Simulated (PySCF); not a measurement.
# C$_{6}$H$_{9}$F$_{3}$O: geometry relaxation

The run: geometry relaxation of C$_{6}$H$_{9}$F$_{3}$O. Method and program: PBE0-D3(BJ)/def2-SVP geometry optimisation from a GFN2-xTB Hessian, gas phase (PySCF 2.14.0).

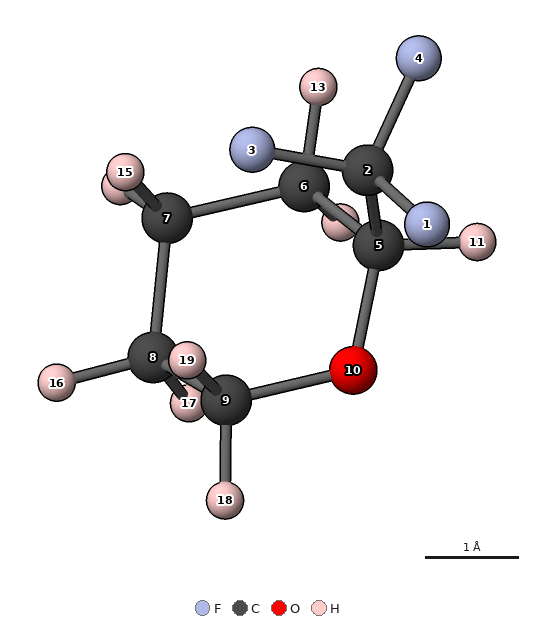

Fig. 1: The input geometry (ball-and-stick view, seen at a tilt; atoms are numbered from 1 in the order of the input). Bond lengths as drawn: C–C 1.53 to 1.54 Å, C–F 1.34 to 1.35 Å, C–H 1.09 to 1.10 Å and C–O 1.40 to 1.42 Å.

Input file:
```
{"job": {"kind": "geom", "xc": "PBE0", "basis": "def2-SVP", "d3": "d3bj", "grid": 1, "maxiter": 40}, "charge": 0, "multiplicity": 1}
F     -2.629486     1.409921    -0.491122
C     -2.020394     0.324785    -0.001267
F     -1.717758     0.605143     1.274798
F     -2.946983    -0.650151     0.046404
C     -0.833148    -0.111023    -0.884904
C     -0.090598    -1.309930    -0.276913
C      0.872878    -0.879228     0.829135
C      1.758975     0.248558     0.306144
C      0.875039     1.391464    -0.184011
O     -0.005447     0.967644    -1.216414
H     -1.303336    -0.406062    -1.833134
H      0.479813    -1.781624    -1.079244
H     -0.819258    -2.030861     0.095811
H      1.480722    -1.733682     1.129595
H      0.321684    -0.536085     1.705420
H      2.423005     0.613762     1.089047
H      2.365762    -0.115325    -0.525450
H      1.468393     2.182818    -0.645303
H      0.310333     1.819126     0.653945
```

The first line tells a small driver script what to run in PySCF; the rest is the geometry in Å.

Launch command:
```bash
OMP_NUM_THREADS=1 python <driver script> task.json out
```

Log:
```
step      E/eV     max force
  0    -16537.60929   0.8262
  1    -16537.64940   0.4509
  2    -16537.64797   0.3540
  3    -16537.65751   0.0576
  4    -16537.65764   0.0445
  5    -16537.65763   0.0045
```

Trajectory as extended XYZ (Å, eV, eV/Å), 6 frames, from step=0 to step=5:
```
19
Properties=species:S:1:pos:R:3:forces:R:3 step=0 energy=-16537.60929
F    -2.6295    1.4099   -0.4911    0.2920  -0.1830  -0.0710
C    -2.0204    0.3248   -0.0013   -0.7060   0.1570  -0.1350
F    -1.7178    0.6051    1.2748    0.3200  -0.0200  -0.0820
F    -2.9470   -0.6502    0.0464    0.3040   0.0000  -0.1360
C    -0.8331   -0.1110   -0.8849   -0.1220   0.0780   0.3220
C    -0.0906   -1.3099   -0.2769   -0.0030   0.6610   0.2200
C     0.8729   -0.8792    0.8291    0.1450   0.1040  -0.6110
C     1.7590    0.2486    0.3061   -0.8080   0.1430   0.0960
C     0.8750    1.3915   -0.1840    0.1800  -0.4350  -0.3560
O    -0.0054    0.9676   -1.2164   -0.0400  -0.1890   0.3770
H    -1.3033   -0.4061   -1.8331   -0.1180  -0.0830  -0.0150
H     0.4798   -1.7816   -1.0792    0.1160  -0.1900  -0.2520
H    -0.8193   -2.0309    0.0958   -0.2150  -0.2750   0.0140
H     1.4807   -1.7337    1.1296    0.1670  -0.2770   0.1700
H     0.3217   -0.5361    1.7054   -0.1540   0.0490   0.3010
H     2.4230    0.6138    1.0890    0.3090   0.1400   0.2370
H     2.3658   -0.1153   -0.5254    0.2750  -0.0750  -0.2580
H     1.4684    2.1828   -0.6453    0.1640   0.2490  -0.0060
H     0.3103    1.8191    0.6539   -0.1070   0.1450   0.1840
19
Properties=species:S:1:pos:R:3:forces:R:3 step=1 energy=-16537.64940
F    -2.6993    1.3434   -0.5928    0.0610  -0.2290   0.2530
C    -2.0483    0.3363   -0.0096    0.2120  -0.0310   0.0650
F    -1.6836    0.7428    1.2260   -0.2560  -0.0980  -0.3580
F    -2.9017   -0.6906    0.1421    0.0820   0.3300   0.0090
C    -0.8553   -0.1051   -0.8645   -0.0460   0.0150  -0.0340
C    -0.1014   -1.3013   -0.2842   -0.0320  -0.0800  -0.0210
C     0.8791   -0.9008    0.8121   -0.0370   0.0090   0.0890
C     1.7502    0.2503    0.3261    0.1090  -0.0290  -0.0610
C     0.8862    1.3903   -0.1783   -0.0710   0.1110   0.0720
O    -0.0228    0.9728   -1.1822   -0.0350  -0.0270   0.0570
H    -1.3263   -0.4044   -1.8160    0.0240   0.0000   0.0200
H     0.4586   -1.7615   -1.1170   -0.0370   0.0380   0.0370
H    -0.8232   -2.0563    0.0676    0.0410   0.0470  -0.0210
H     1.4962   -1.7686    1.0961   -0.0160   0.0290  -0.0080
H     0.3287   -0.5929    1.7183    0.0410  -0.0220  -0.0470
H     2.4120    0.6168    1.1288   -0.0300  -0.0060  -0.0390
H     2.4021   -0.0967   -0.4977   -0.0470   0.0160   0.0600
H     1.4950    2.1761   -0.6496   -0.0050  -0.0290   0.0050
H     0.3438    1.8585    0.6673    0.0420  -0.0430  -0.0800
19
Properties=species:S:1:pos:R:3:forces:R:3 step=2 energy=-16537.64797
F    -2.6036    1.4208   -0.5212   -0.1860   0.2250  -0.1430
C    -2.0463    0.3330   -0.0161    0.3460  -0.0610  -0.0430
F    -1.7072    0.6103    1.2481    0.0160   0.0740   0.2790
F    -2.9687   -0.6265    0.0242   -0.2100  -0.2070   0.0290
C    -0.8572   -0.1198   -0.8608    0.0160   0.0170  -0.1350
C    -0.1015   -1.3052   -0.2646   -0.0120  -0.1680  -0.0720
C     0.8915   -0.8933    0.8170   -0.0580  -0.0240   0.1880
C     1.7488    0.2622    0.3183    0.2230  -0.0390  -0.0340
C     0.8742    1.3911   -0.1891   -0.0770   0.1060   0.0780
O    -0.0286    0.9564   -1.1881    0.0420   0.0140  -0.0550
H    -1.3249   -0.4343   -1.8093    0.0380   0.0220   0.0150
H     0.4498   -1.7808   -1.0961   -0.0480   0.0480   0.0740
H    -0.8235   -2.0547    0.1011    0.0550   0.0510  -0.0040
H     1.5175   -1.7574    1.0997   -0.0430   0.0720  -0.0470
H     0.3511   -0.5872    1.7315    0.0580  -0.0260  -0.1000
H     2.4168    0.6399    1.1132   -0.0780  -0.0370  -0.0640
H     2.4003   -0.0849   -0.5074   -0.0770   0.0290   0.0740
H     1.4765    2.1829   -0.6617   -0.0400  -0.0580   0.0100
H     0.3255    1.8568    0.6540    0.0350  -0.0370  -0.0500
19
Properties=species:S:1:pos:R:3:forces:R:3 step=3 energy=-16537.65751
F    -2.6655    1.3712   -0.5609    0.0100  -0.0200   0.0240
C    -2.0429    0.3328   -0.0122    0.0360  -0.0110  -0.0020
F    -1.6994    0.6866    1.2372   -0.0160   0.0060  -0.0550
F    -2.9265   -0.6679    0.0924   -0.0050   0.0210   0.0070
C    -0.8528   -0.1093   -0.8656   -0.0030   0.0010   0.0010
C    -0.1012   -1.3029   -0.2761   -0.0070  -0.0110  -0.0020
C     0.8819   -0.8949    0.8165   -0.0060   0.0000   0.0100
C     1.7518    0.2530    0.3195    0.0130   0.0010  -0.0080
C     0.8818    1.3915   -0.1799   -0.0100   0.0170   0.0100
O    -0.0222    0.9684   -1.1847   -0.0160  -0.0070   0.0200
H    -1.3205   -0.4129   -1.8164    0.0030  -0.0010   0.0040
H     0.4564   -1.7698   -1.1046   -0.0090   0.0080   0.0060
H    -0.8237   -2.0522    0.0822    0.0060   0.0100  -0.0050
H     1.4998   -1.7602    1.1032   -0.0020   0.0030  -0.0020
H     0.3360   -0.5817    1.7211    0.0080  -0.0070  -0.0010
H     2.4201    0.6213    1.1144   -0.0050   0.0000  -0.0060
H     2.3935   -0.0967   -0.5082   -0.0030   0.0030   0.0080
H     1.4868    2.1802   -0.6500   -0.0010  -0.0050   0.0030
H     0.3367    1.8527    0.6648    0.0070  -0.0080  -0.0140
19
Properties=species:S:1:pos:R:3:forces:R:3 step=4 energy=-16537.65764
F    -2.6654    1.3686   -0.5666    0.0070  -0.0100  -0.0020
C    -2.0412    0.3331   -0.0140   -0.0370   0.0180   0.0170
F    -1.6955    0.6964    1.2312    0.0030  -0.0080  -0.0140
F    -2.9267   -0.6651    0.0999    0.0170   0.0040  -0.0030
C    -0.8529   -0.1108   -0.8661    0.0080  -0.0020   0.0030
C    -0.1015   -1.3040   -0.2762    0.0040   0.0050   0.0010
C     0.8827   -0.8966    0.8160    0.0000   0.0020  -0.0010
C     1.7510    0.2534    0.3200   -0.0050   0.0000   0.0020
C     0.8798    1.3919   -0.1777    0.0080  -0.0060  -0.0060
O    -0.0241    0.9687   -1.1826   -0.0020  -0.0020   0.0010
H    -1.3190   -0.4145   -1.8173   -0.0010  -0.0010  -0.0020
H     0.4550   -1.7706   -1.1050    0.0010  -0.0010   0.0000
H    -0.8242   -2.0524    0.0821   -0.0020  -0.0020   0.0010
H     1.5023   -1.7617    1.0992   -0.0010   0.0020   0.0000
H     0.3385   -0.5869    1.7228    0.0020  -0.0010  -0.0010
H     2.4185    0.6218    1.1151    0.0010   0.0000   0.0010
H     2.3930   -0.0945   -0.5077    0.0020   0.0000  -0.0010
H     1.4846    2.1806   -0.6476    0.0000   0.0010  -0.0010
H     0.3352    1.8519    0.6669   -0.0040   0.0020   0.0030
19
Properties=species:S:1:pos:R:3:forces:R:3 step=5 energy=-16537.65763
F    -2.6679    1.3670   -0.5676    0.0000  -0.0010  -0.0010
C    -2.0423    0.3332   -0.0141    0.0000  -0.0040  -0.0020
F    -1.6961    0.6972    1.2303   -0.0010   0.0020   0.0030
F    -2.9256   -0.6667    0.1003    0.0010   0.0010   0.0010
C    -0.8530   -0.1102   -0.8657   -0.0030   0.0000   0.0000
C    -0.1018   -1.3034   -0.2760    0.0020   0.0020   0.0010
C     0.8827   -0.8966    0.8160    0.0000   0.0000  -0.0020
C     1.7513    0.2531    0.3201   -0.0020   0.0000   0.0010
C     0.8805    1.3920   -0.1776    0.0000  -0.0020  -0.0020
O    -0.0243    0.9694   -1.1819    0.0020   0.0010  -0.0010
H    -1.3188   -0.4139   -1.8173    0.0000  -0.0010  -0.0010
H     0.4544   -1.7700   -1.1050    0.0020  -0.0010   0.0000
H    -0.8246   -2.0518    0.0822   -0.0010  -0.0010   0.0010
H     1.5021   -1.7619    1.0988    0.0000   0.0010   0.0010
H     0.3392   -0.5871    1.7232    0.0000   0.0010   0.0000
H     2.4189    0.6213    1.1152    0.0010   0.0010   0.0010
H     2.3934   -0.0949   -0.5076    0.0010  -0.0010  -0.0010
H     1.4856    2.1803   -0.6479    0.0000   0.0010  -0.0010
H     0.3365    1.8525    0.6672    0.0000   0.0010   0.0010
```

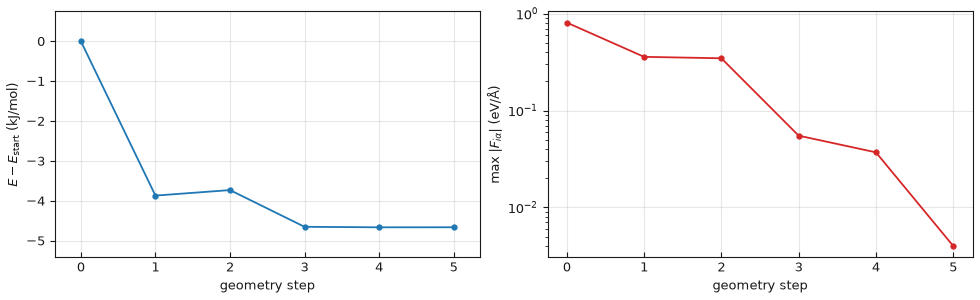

Fig. 2: Progress of the relaxation, step by step (steps are counted from 0).

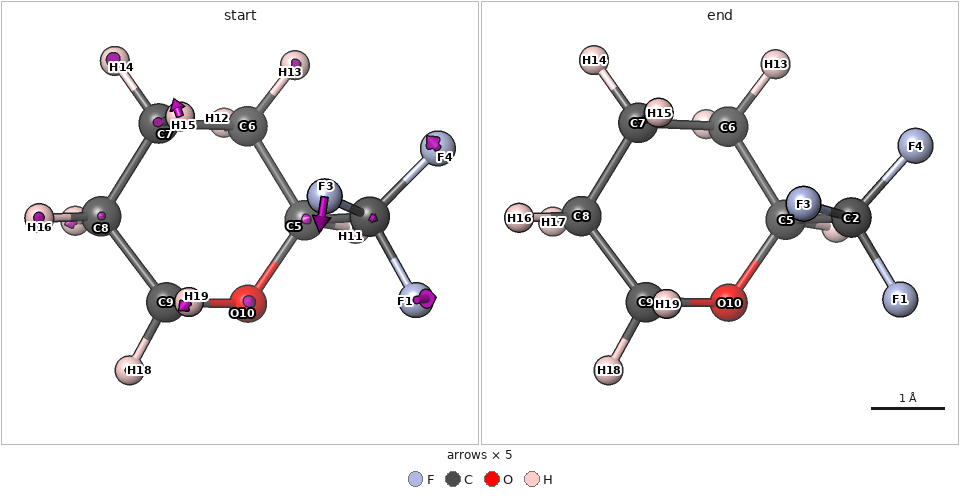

Fig. 3: Before (left) and after (right) the relaxation, at one scale (ball-and-stick view, seen at a tilt). The pink arrows give the displacements, magnified 5 times. After 5 geometry steps the energy has fallen by 4.66 kJ/mol. Largest force component: 0.81 eV/Å at the start, 0.004 eV/Å at the end. The largest move after the best rigid fit is that of F3, 0.10 Å. Largest moves by element: F 0.10 Å, H 0.06 Å, O 0.04 Å, C 0.03 Å. Among the contacts that change: C2–C5 1.543 → 1.528 Å, C6–H12 1.092 → 1.102 Å, F1–C2 1.337 → 1.329 Å, C9–H19 1.097 → 1.105 Å. Among the angles that change: F3–C2–C5 115.5° → 113.2°. (Atoms are counted from 1 in the order of the input.)

Results in brief:

| quantity | value |
| --- | --- |
| outcome | converged |
| total energy | −607.747713 hartree |
| hardware | 1 CPU thread, shared host |
| wall time | 88 s |
| peak memory | 0.81 GiB |

Hardware used: one thread of Arm Neoverse V2. The machine was shared with other jobs.
